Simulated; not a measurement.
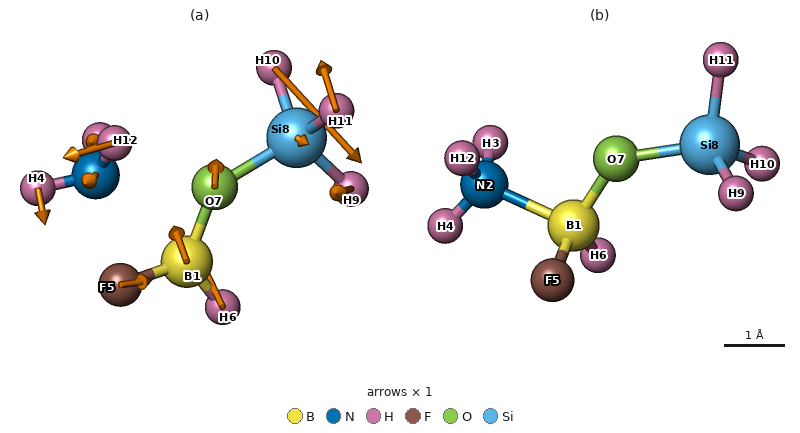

The structure of BSiNH7OF before (left) and after (right) a relaxation, at one scale. The orange arrows give the displacements, at their true length.

Style: ball-and-stick. Shown at a tilt.

The run was meant to prepare an end point of a later path (reaction) calculation, from a guessed geometry; whether the relaxed structure still is that end point isn't judged here.

Computed with an electronic-structure code, RHF/6-31G*. Set-up: no spin polarisation; force threshold 0.03 eV/Å; at most 50 steps.

Summarise the run.

Answer. The relaxation stopped without meeting its thresholds, so the last structure isn't shown to be converged. It used up its limit of 50 steps. Over 45 accepted moves (49 points after the start) the energy falls by 0.371 eV. The largest force component goes from 1.1 to 0.031 eV/Å. The line search rejected the trial steps at points 17, 33, 43, 44 of the run, counted from 0. The forces were under the threshold at step 41 (counted from 0), but the run went on from there. The atom that moves furthest after the best rigid fit is H10 (2.19 Å). By element the largest moves are H 2.19 Å, B 1.04 Å, O 0.79 Å, F 0.70 Å, N 0.60 Å, Si 0.28 Å. Some distances before and after: B1–N2 2.747 → 1.694 Å, B1–F5 1.317 → 1.378 Å, B1–O7 1.375 → 1.415 Å, B1–H6 1.183 → 1.209 Å. New bonds form, among them: B1–N2 (2.75 → 1.69 Å). Bond angles that change, for instance: H6–B1–O7 122.7° → 116.5°, F5–B1–H6 119.8° → 113.8°, O7–Si8–H10 108.5° → 111.5°. Among other motions, groups turn about O7–Si8 by about 60°.

Limits of the set-up: the start holds two separate molecules, 2.2 Å apart at their closest, whose relative position is a soft coordinate and is computed without a dispersion correction; Hartree-Fock leaves out electron correlation.

The run behind this (12 atoms in its input) lasted 2.5 min of wall time on one thread of Arm Neoverse V1, with a peak memory of 0.17 GiB. Launch command: `dft run input.yaml --threads 1 --pin off --max-ram 2048MiB --backend cpu --events-out ev --progress --plain --runs-dir out`. The host was shared, so the time is rough. The program was a development build.
